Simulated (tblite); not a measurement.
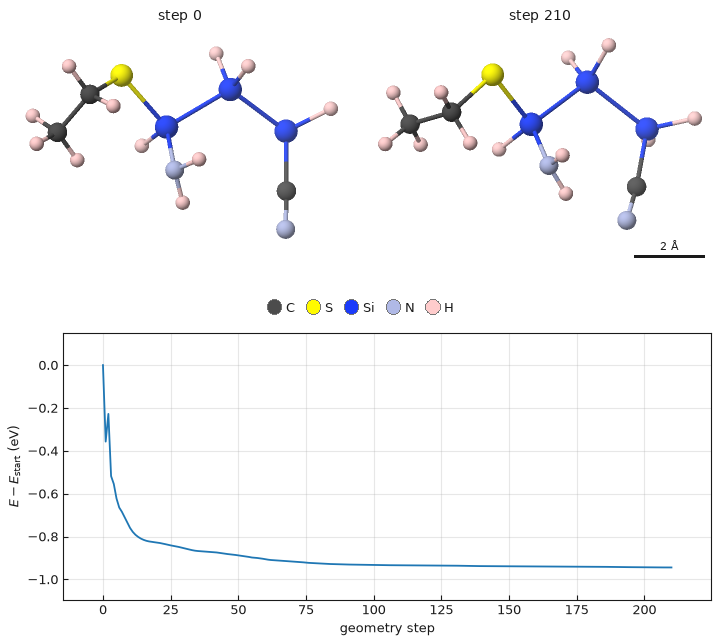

First and last geometry of a relaxation of C₃H₁₂N₂SSi₃, with the history of the run. The picture is a ball-and-stick view, seen at a tilt.

Theory: tblite, GFN2-xTB geometry optimisation, gas phase. 

**Read the history and describe the run.**

It converged. After 210 geometry steps the energy has fallen by 0.944 eV. The atom that moves furthest after the best rigid fit is an H atom (1.15 Å). Largest moves by element: H 1.15 Å, S 0.75 Å, N 0.73 Å, C 0.53 Å, Si 0.38 Å. Among the contacts that change: Si–Si 2.196 → 2.326 Å, C–Si 1.793 → 1.869 Å, N–Si 1.792 → 1.722 Å, C–H 1.136 → 1.088 Å. Among the angles between lasting bonds that change: C–S–Si 114.1° → 101.7°, Si–Si–H 107.2° → 118.9°, Si–Si–C 115.4° → 104.9°. Among other motions, groups turn about S–Si by about 40°, N–Si by about 30°. Cost: 11 s on 1 thread of Intel(R) Xeon(R) Processor @ 2.50GHz, with other jobs on the host.
